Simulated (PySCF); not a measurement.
C5H11NSi

```xyz
18

C    -0.8532    1.7721    0.1866
C    -0.6303    0.5132   -0.6330
Si   -1.7375   -1.0358   -0.3830
C     0.0411   -1.7310   -0.3194
C     0.6313   -0.3043   -0.2321
C     1.7820   -0.0500   -1.1426
N     2.8766    0.5096   -0.8882
H    -0.9429    1.5342    1.2449
H    -0.0229    2.4675    0.0623
H    -1.7666    2.2732   -0.1273
H    -0.5581    0.7956   -1.6874
H    -2.5952   -1.4413   -1.4942
H    -2.4527   -1.0620    0.8921
H     0.3315   -2.3722    0.5092
H     0.3509   -2.2285   -1.2375
H     0.9132   -0.0668    0.7980
H     1.6375   -0.3703   -2.1732
H     2.9865    0.8030    0.0835
```

Geometry: GFN2-xTB.

Theory: PBE0/pcSseg-1, SCF density, gas phase, non-relativistic (PySCF 2.14.0).

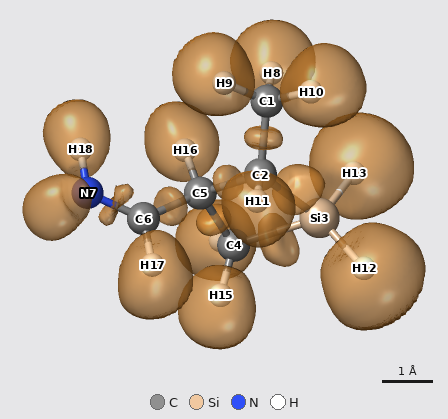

Figure 1. Isosurface of the ELF at 0.85 (orange), seen at a tilt. Only the valence region is drawn (cores and ρ < 0.01 e/Å³ removed).

Identify the bonds, lone pairs and shells in this picture.

At this value the surface marks out four regions between bonded C–C atoms (shared pairs), one region between bonded C–N atoms (shared pairs), two regions between bonded C–Si atoms (shared pairs), eleven regions around hydrogen nuclei and one lobe on N, pointing away from the bonds (lone pairs). Along the contacts the grid gives the following. C–N (1.26 Å): the ELF peaks at about 0.90 between the atoms: a multiple bond. C–C (1.49 Å): the ELF peaks at about 0.95 between the atoms, as expected for localised, covalent bonding.

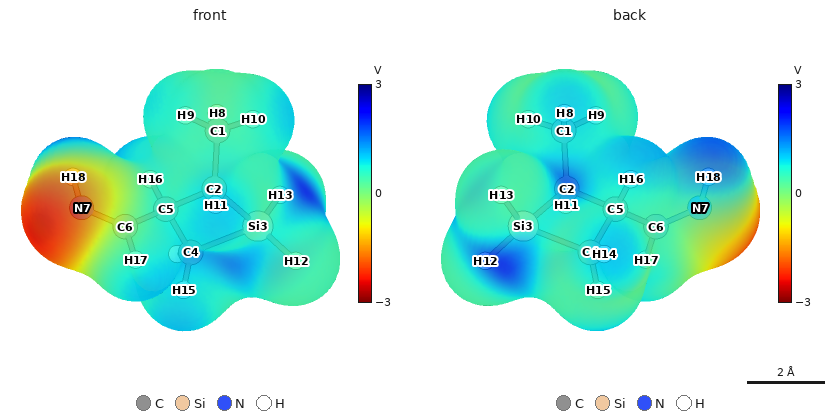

Figure 2. The electrostatic potential painted on the density surface at 0.004 e/bohr³, seen from the front and from behind; the colour scale runs from red (negative) to blue (positive).

Describe the electrostatic potential map.

The most negative region (about −2.4 V) lies over N7, the most positive (about +2.0 V) over Si3. N7 is a likely acceptor of a hydrogen bond.

Run time: the PBE0/pcSseg-1 NMR shielding run behind this (18 atoms in its input) took 1.9 min of wall time on one thread of Intel Xeon at 2.5 GHz, with a peak memory of 0.88 GiB. The host was shared with other jobs.
